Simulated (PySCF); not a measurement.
Input

```
{"job": {"kind": "nmr", "xc": "PBE0", "basis": "pcSseg-1"}, "charge": 0, "multiplicity": 1}
C      3.255931    -1.092236    -0.346380
C      1.861551    -0.573660    -0.310244
C      0.694424    -1.220959     0.190619
C     -0.294247    -0.294514    -0.027679
N     -1.645424    -0.251798     0.207006
Si    -2.523945     1.225082    -0.268879
Si    -2.384866    -1.659806     0.981717
O      0.236596     0.791483    -0.599486
N      1.592619     0.619347    -0.779187
H      3.613498    -1.326390     0.667676
H      3.920166    -0.340176    -0.791259
H      3.315656    -2.015277    -0.942614
H      0.611915    -2.208548     0.635424
H     -2.415027     1.456947    -1.735353
H     -2.017371     2.409284     0.478302
H     -3.941317     0.957645     0.102120
H     -1.772669    -1.883875     2.324748
H     -3.838281    -1.374564     1.106949
H     -2.154401    -2.875972     0.147392
```

Command:

```sh
OMP_NUM_THREADS=1 python probes_run.py task.json out
```

Geometry: PBE0-D3(BJ)/def2-SVP.

Theory: PBE0/pcSseg-1, SCF density, gas phase, non-relativistic (PySCF).

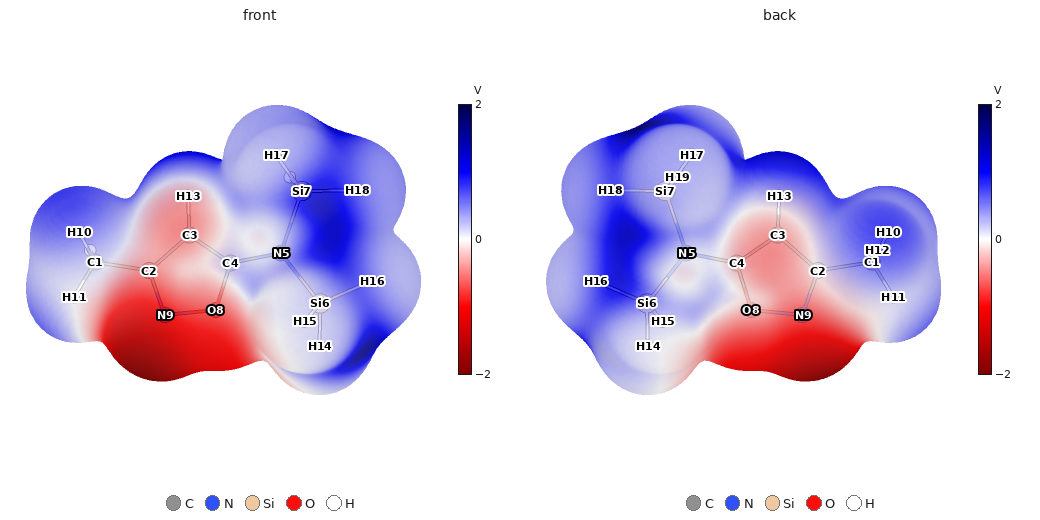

C4H10N2OSi2 (SMILES Cc1cc(N([SiH3])[SiH3])on1). The electrostatic potential painted on the density surface at 0.002 e/bohr³, seen from the front and from behind; red is negative and blue positive.

Which sites attract a positive test charge, and which a negative one?

Answer. A positive charge is drawn to the negative regions and a negative charge to the positive ones. The most negative region (about −1.9 V, or −44 kcal/mol for a unit charge) lies over N9, the most positive (about +1.6 V, or +37 kcal/mol for a unit charge) over Si6 and Si7. N9 is a likely acceptor of a hydrogen bond.

How polar is the molecule by this calculation?

Answer. Its dipole moment is 3.05 D.

The PBE0/pcSseg-1 NMR shielding run behind this (19 atoms in its input) took 99 s (wall time) on one thread of Arm Neoverse N1, with a peak memory of 1 GiB. The host was shared, so the time is rough.
